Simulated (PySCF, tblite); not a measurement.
# C₃H₆BNO₂: geometry, infrared bands and NMR shifts

Wanted: the infrared bands and NMR shifts of C₃H₆BNO₂ (`[NH3+][BH2-]C#CC(=O)O`), by calculation.

Computed with tblite 0.8.0 and PySCF 2.14.0, with density-fitted response routines of our own, on a single molecule in the gas phase. Atoms are numbered from 0 throughout.

**1. Starting geometry**

13 atoms, charge 0, multiplicity 1; geometry from: force field or distance geometry start.

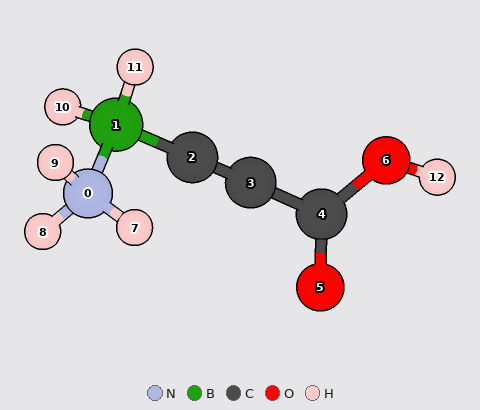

The starting geometry (nitrogen light blue, boron green, carbon dark grey, oxygen red, hydrogen pink), atoms numbered.

**2. Optimising the geometry with GFN2-xTB**

What the job is given:

```
{"job": {"kind": "relax", "xc": "GFN2-xTB", "basis": "xTB"}, "charge": 0, "multiplicity": 1}
N     -2.325200    -0.111200     0.294400
B     -1.389300     0.347200    -0.812600
C      0.080100     0.081000    -0.349300
C      1.209400    -0.128800     0.002700
C      2.574700    -0.389100     0.446700
O      2.801900    -1.426000     1.072900
O      3.560100     0.528800     0.124200
H     -2.020200     0.091900     1.258800
H     -2.618300    -1.107000     0.180100
H     -3.231800     0.437800     0.145200
H     -1.578000    -0.265300    -1.810200
H     -1.587400     1.512000    -0.966200
H      4.519600     0.429100     0.395600
```

Run with:

```bash
OMP_NUM_THREADS=1 python probes_run.py task.json out
```

One launch serves the whole session: the jobs run in the order shown.

Output:

```text
step      E/eV     max force
  0    -590.26516    3.693
  1    -590.49101    3.560
  2    -590.59164    2.839
  3    -590.67616    1.285
  4    -590.73247    0.701
  5    -590.76532    0.683
  6    -590.77801    0.289
  7    -590.79046    0.440
  8    -590.80020    0.365
  9    -590.80496    0.195
 10    -590.80809    0.143
 11    -590.81050    0.150
 12    -590.81186    0.101
 13    -590.81270    0.087
 14    -590.81373    0.112
 15    -590.81558    0.166
 16    -590.81835    0.218
 17    -590.82119    0.195
 18    -590.82305    0.154
 19    -590.82423    0.157
 20    -590.82557    0.175
 21    -590.82738    0.170
 22    -590.82938    0.134
 23    -590.83120    0.118
 24    -590.83280    0.116
 25    -590.83448    0.162
 26    -590.83620    0.136
 27    -590.83775    0.103
 28    -590.83915    0.091
 29    -590.84056    0.133
 30    -590.84203    0.142
 31    -590.84330    0.117
 32    -590.84425    0.112
 33    -590.84503    0.086
 34    -590.84578    0.131
 35    -590.84657    0.094
 36    -590.84765    0.146
 37    -590.84942    0.156
 38    -590.85152    0.155
 39    -590.85357    0.177
 40    -590.85598    0.124
 41    -590.85806    0.101
 42    -590.85937    0.077
 43    -590.85962    0.195
 44    -590.86041    0.055
 45    -590.86077    0.052
 46    -590.86160    0.069
 47    -590.86194    0.064
 48    -590.86235    0.053
 49    -590.86276    0.053
 50    -590.86329    0.067
 51    -590.86392    0.099
 52    -590.86460    0.096
 53    -590.86531    0.074
 54    -590.86598    0.075
 55    -590.86661    0.068
 56    -590.86718    0.089
 57    -590.86761    0.084
 58    -590.86794    0.055
 59    -590.86824    0.057
 60    -590.86854    0.054
 61    -590.86892    0.060
 62    -590.86938    0.072
 63    -590.86988    0.059
 64    -590.87031    0.048
 65    -590.87058    0.040
 66    -590.87074    0.037
 67    -590.87088    0.034
 68    -590.87101    0.026
 69    -590.87116    0.018
 70    -590.87126    0.021
 71    -590.87130    0.017
 72    -590.87133    0.012
 73    -590.87135    0.012
 74    -590.87138    0.015
 75    -590.87141    0.016
 76    -590.87144    0.015
 77    -590.87147    0.016
 78    -590.87154    0.020
 79    -590.87164    0.032
 80    -590.87178    0.036
 81    -590.87193    0.034
 82    -590.87204    0.022
 83    -590.87212    0.024
 84    -590.87219    0.025
 85    -590.87230    0.028
 86    -590.87245    0.045
 87    -590.87266    0.051
 88    -590.87287    0.053
 89    -590.87304    0.025
 90    -590.87308    0.070
 91    -590.87317    0.020
 92    -590.87321    0.023
 93    -590.87330    0.014
 94    -590.87333    0.016
 95    -590.87336    0.016
 96    -590.87338    0.015
 97    -590.87340    0.012
 98    -590.87341    0.007
```

The steps of the relaxation: (not every step is listed)

```tsv
step	energy from step 0 (eV)	largest force (eV/Å)
0	0.0000	3.6928
1	-0.2258	3.5595
2	-0.3265	2.8390
3	-0.4110	1.2851
4	-0.4673	0.7009
5	-0.5002	0.6832
6	-0.5128	0.2894
7	-0.5253	0.4399
8	-0.5350	0.3652
16	-0.5532	0.2183
24	-0.5676	0.1157
32	-0.5791	0.1123
40	-0.5908	0.1244
48	-0.5972	0.0529
56	-0.6020	0.0890
64	-0.6051	0.0481
72	-0.6062	0.0124
80	-0.6066	0.0362
88	-0.6077	0.0532
93	-0.6081	0.0139
94	-0.6082	0.0163
95	-0.6082	0.0164
96	-0.6082	0.0148
97	-0.6082	0.0119
98	-0.6082	0.0066
```

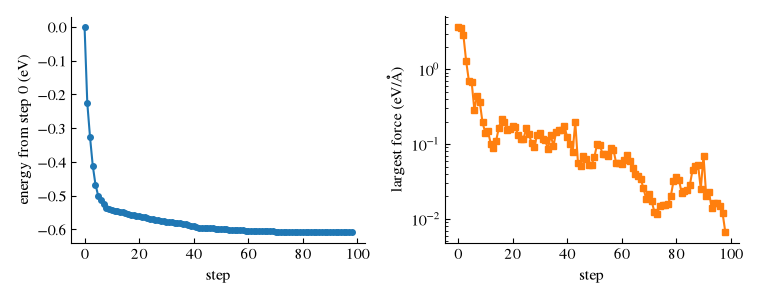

Energy and largest force along the relaxation.

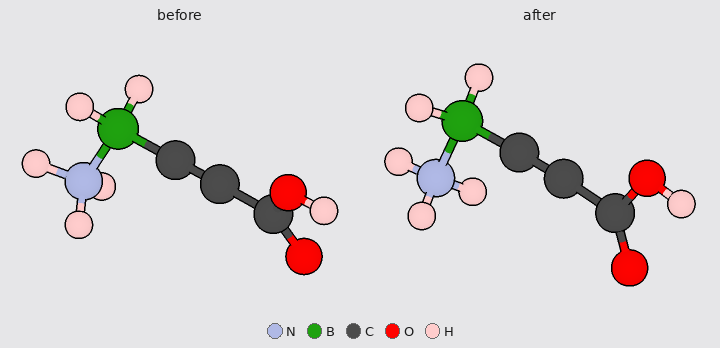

Before and after, at one scale.

Close pairs (by a distance rule), those that changed most:

```tsv
bond	before (Å)	after (Å)	change (Å)
N0–B1	1.520	1.654	+0.133
N0–H9	1.070	1.014	-0.056
C4–O6	1.385	1.348	-0.037
C3–C4	1.459	1.424	-0.035
O6–H12	1.002	0.969	-0.033
N0–H8	1.044	1.015	-0.029
C4–O5	1.232	1.211	-0.021
N0–H7	1.032	1.015	-0.017
```

The final coordinates are the input of the step that follows.

**3. Vibrational analysis with GFN2-xTB**

What the job is given:

```
{"job": {"kind": "ir", "xc": "GFN2-xTB", "basis": "xTB"}, "charge": 0, "multiplicity": 1}
N     -2.297502    -0.219695     0.280110
B     -1.359214     0.537248    -0.851660
C      0.089819     0.256431    -0.385970
C      1.208957     0.015213     0.006337
C      2.488323    -0.317688     0.536808
O      2.667863    -0.984549     1.531795
O      3.507639     0.187646    -0.185864
H     -2.101508     0.193161     1.186249
H     -2.044820    -1.202600     0.296418
H     -3.279527    -0.112222     0.050087
H     -1.601268     0.024753    -1.896619
H     -1.631758     1.693203    -0.806207
H      4.348607    -0.070414     0.220788
```

Output:

```text
mode    cm-1     km/mol
  1      43.8     29.76
  2      66.6     23.01
  3     113.0      0.02
  4     155.6      3.55
  5     171.4      0.62
  6     293.8      1.97
  7     377.5      6.74
  8     455.1      9.66
  9     566.1      2.06
 10     591.3     95.06
 11     633.8    108.62
 12     636.5     30.38
 13     682.9     41.86
 14     703.2    125.29
 15     766.3     20.91
 16     861.6     31.09
 17     974.1     42.86
 18     981.6    118.14
 19    1085.1     36.18
 20    1120.7    420.47
 21    1203.2     16.72
 22    1226.1    238.75
 23    1261.3    266.08
 24    1487.9     46.99
 25    1498.9     42.90
 26    1731.5    582.03
 27    2280.2    262.69
 28    2475.5    196.38
 29    2480.1    201.58
 30    3410.9      7.70
 31    3429.2     19.24
 32    3437.3     14.28
 33    3462.2     27.28
```

Which atoms move in the most intense modes:

```tsv
cm⁻¹	km/mol	atoms
703	125.3	C4 65 %
1121	420.5	H12 49 %, O6 25 %
1226	238.8	H8 28 %, H7 28 %, H9 26 %, N0 13 %
1261	266.1	C4 54 %, H12 19 %
1732	582.0	C4 63 %, O5 35 %
2280	262.7	C3 52 %, C2 47 %
2476	196.4	H10 68 %, H11 22 %
2480	201.6	H11 71 %, H10 25 %
```

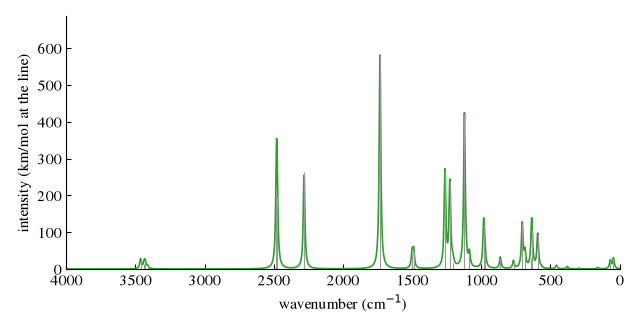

The infrared spectrum from these modes, unscaled. Lines are broadened to a width of 14 cm⁻¹ (Lorentzian).

**4. Shielding tensors: PBE0/pcSseg-1**

Same as in step 3 but for these lines:

```diff
@@ -1,2 +1,2 @@
-{"job": {"kind": "ir", "xc": "GFN2-xTB", "basis": "xTB"}, "charge": 0, "multiplicity": 1}
+{"job": {"kind": "nmr", "xc": "PBE0", "basis": "pcSseg-1"}, "charge": 0, "multiplicity": 1}
 N     -2.297502    -0.219695     0.280110
```

Method: GIAO PBE0/pcSseg-1 NMR shielding, non-relativistic, gas phase.

Output:

```text
coarse grid: 11304 points
cycle   1  E = -347.2825896951  dE =  1.129e+00  |g| = 9.616e-01  |ddm| = 3.481e+00
cycle   2  E = -346.9686420398  dE =  3.139e-01  |g| = 1.640e+00  |ddm| = 2.718e+00
cycle   3  E = -347.4459900099  dE = -4.773e-01  |g| = 3.276e-01  |ddm| = 2.011e+00
cycle   4  E = -347.4665803004  dE = -2.059e-02  |g| = 9.070e-02  |ddm| = 3.277e-01
cycle   5  E = -347.4679019583  dE = -1.322e-03  |g| = 2.447e-02  |ddm| = 7.646e-02
cycle   6  E = -347.4680419137  dE = -1.400e-04  |g| = 4.887e-03  |ddm| = 3.260e-02
cycle   7  E = -347.4680471135  dE = -5.200e-06  |g| = 1.561e-03  |ddm| = 6.391e-03
final grid: 110472 points
cycle   8  E = -347.5247685086  dE = -2.504e-05  |g| = 1.213e-02  |ddm| = 4.057e-02
cycle   9  E = -347.5247144654  dE =  5.404e-05  |g| = 2.069e-02  |ddm| = 3.003e-02
cycle  10  E = -347.5247955238  dE = -8.106e-05  |g| = 3.091e-03  |ddm| = 2.039e-02
cycle  11  E = -347.5247973381  dE = -1.814e-06  |g| = 3.923e-04  |ddm| = 2.425e-03
cycle  12  E = -347.5247973639  dE = -2.584e-08  |g| = 1.461e-04  |ddm| = 3.542e-04
cycle  13  E = -347.5247973677  dE = -3.762e-09  |g| = 8.380e-05  |ddm| = 1.591e-04
cycle  14  E = -347.5247973692  dE = -1.572e-09  |g| = 1.930e-05  |ddm| = 6.673e-05
cycle  15  E = -347.5247973693  dE = -7.378e-11  |g| = 6.401e-06  |ddm| = 1.777e-05
converged SCF energy = -347.5247973693

GIAO shielding tensors (ppm)
atom      isotropic    diamagn.    paramagn.     s11        s22        s33       span
  0 N      222.024     316.395     -94.371    212.839    217.223    236.010     23.171
  1 B      127.719     191.310     -63.592    118.199    119.181    145.777     27.578
  2 C       67.811     259.282    -191.471    -36.777      0.415    239.794    276.571
  3 C       87.905     257.093    -169.188      1.186     14.869    247.659    246.473
  4 C       27.101     252.870    -225.769    -73.073     74.345     80.031    153.103
  5 O     -109.053     404.937    -513.990   -349.085   -230.917    252.844    601.929
  6 O      120.254     389.889    -269.635    -32.627    137.647    255.744    288.371
  7 H       28.675      30.616      -1.941     23.098     25.578     37.350     14.252
  8 H       28.677      30.713      -2.036     23.062     25.674     37.295     14.233
  9 H       28.896      26.742       2.154     22.482     24.400     39.807     17.324
 10 H       29.182      29.952      -0.769     25.771     29.354     32.421      6.650
 11 H       29.190      29.945      -0.754     25.797     29.337     32.438      6.641
 12 H       25.715      28.845      -3.130     20.552     23.062     33.530     12.978
```

Run time: 30 s. Hardware: 1 thread of Arm Neoverse N1, shared host; peak memory 0.7 GiB.

Shifts follow as δ = σ(reference) − σ, with reference shieldings (ppm) from runs at the same level and on the same kind of geometry: 1H TMS 31.72, 13C TMS 186.9, 15N NH3 267.7, 17O H2O 336.1, 11B BF3·OEt2 100.1. The references are single molecules in the gas phase, so shifts against H2O, NH3, PH3, H3PO4 or CFCl3 are not on the usual liquid scales and can be off by tens of ppm. Atoms listed in one row are averaged.

```tsv
atoms	environment	σ (ppm)	δ (ppm)	δ scaled to CDCl3
C4	carboxylic acid carbon	27.1	159.8	154.1
C2	alkyne carbon	67.8	119.1	114.3
C3	alkyne carbon	87.9	99.0	94.7
H12	hydrogen on an acid hydroxyl oxygen	25.71	6.00	–
H7, H8, H9	hydrogen on a donor nitrogen of a Lewis adduct	28.75	2.97	–
H10, H11	hydrogen on a boron bonded to C, N	29.19	2.53	–
N0	donor nitrogen of a Lewis adduct	222.0	45.7	–
B1	boron bonded to C, N, 2 H	127.7	-27.7	–
O5	carbonyl oxygen	-109.1	445.1	–
O6	acid hydroxyl oxygen	120.3	215.8	–
```

The scaled column applies a straight-line fit of computed shieldings to shifts measured in CDCl3 (root-mean-square error 0.16 ppm for H, 1.9 ppm for C).

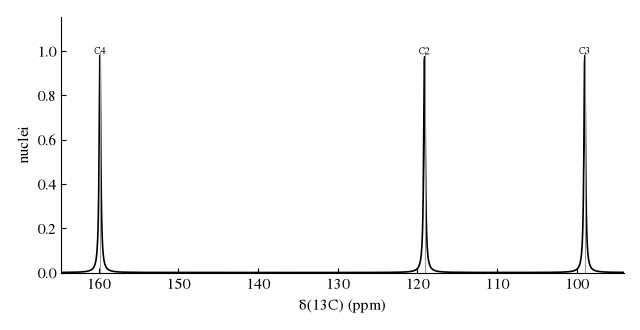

13C lines at the computed shifts, without couplings. Lines are broadened to a width of 0.24 ppm (Lorentzian).

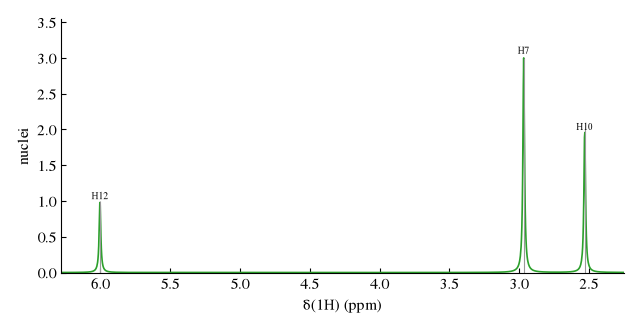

1H lines at the computed shifts, without couplings. Lines are broadened to a width of 0.01 ppm (Lorentzian).

The run also stored atomic charges by several schemes (e):

```tsv
atoms	Mulliken	IAO	Hirshfeld	ESP fit
N0	-0.33	-0.43	-0.08	-0.68
B1	0.02	-0.24	-0.02	0.36
C2	-0.03	-0.06	-0.09	-0.19
C3	-0.06	-0.14	-0.09	-0.25
C4	0.25	0.52	0.20	0.78
O5	-0.41	-0.47	-0.29	-0.56
O6	-0.36	-0.47	-0.18	-0.57
```

ESP fit charges:

N0 -0.68; B1 0.36; C2 -0.19; C3 -0.25; C4 0.78; O5 -0.56; O6 -0.57; H7 0.35; H8 0.35; H9 0.34; H10 -0.17; H11 -0.17; H12 0.42

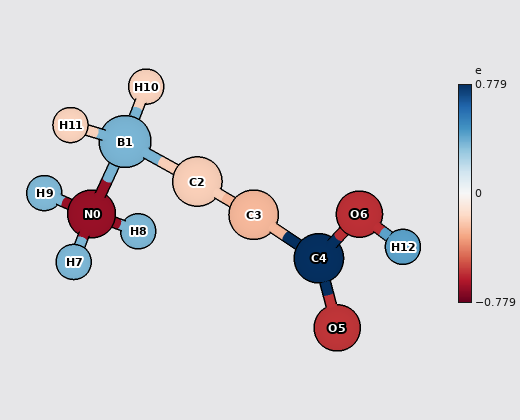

ESP fit charges, as colours on the atoms.

Mayer bond orders: N0–B1 0.60, B1–C2 0.96, C2–C3 2.33, C3–C4 1.06, C4–O5 1.89, C4–O6 1.18.

**5. Results**

| quantity | value |
| --- | --- |
| strongest single infrared mode (GFN2-xTB) | 1732 cm⁻¹, 582 km/mol |
| zero-point energy (GFN2-xTB) | 58.1 kcal/mol |
| 13C shifts against TMS (PBE0/pcSseg-1) | 159.8, 119.1, 99.0 ppm |
| 1H shifts against TMS (PBE0/pcSseg-1, means over atoms taken as alike) | 6.00, 2.97, 2.53 ppm |
| 15N shifts against NH3 (PBE0/pcSseg-1) | 45.7 ppm |
| 11B shifts against BF3·OEt2 (PBE0/pcSseg-1) | -27.7 ppm |
| 17O shifts against H2O (PBE0/pcSseg-1) | 445.1, 215.8 ppm |

**Reading.** The optimisation took 98 steps and gained 0.608 eV; among the close pairs (by a distance rule), N0–B1 changed most, from 1.520 to 1.654 Å. No mode is imaginary among the 33: a minimum at this level. The strongest single mode, at 1732 cm⁻¹, moves mainly C4 and O5. Unscaled tight-binding wavenumbers are off by several per cent, some by more. Its intensities can rank the bands wrongly. At PBE0/pcSseg-1: Shielding is most anisotropic at O5 (span 602 ppm, paramagnetic term -514 ppm).
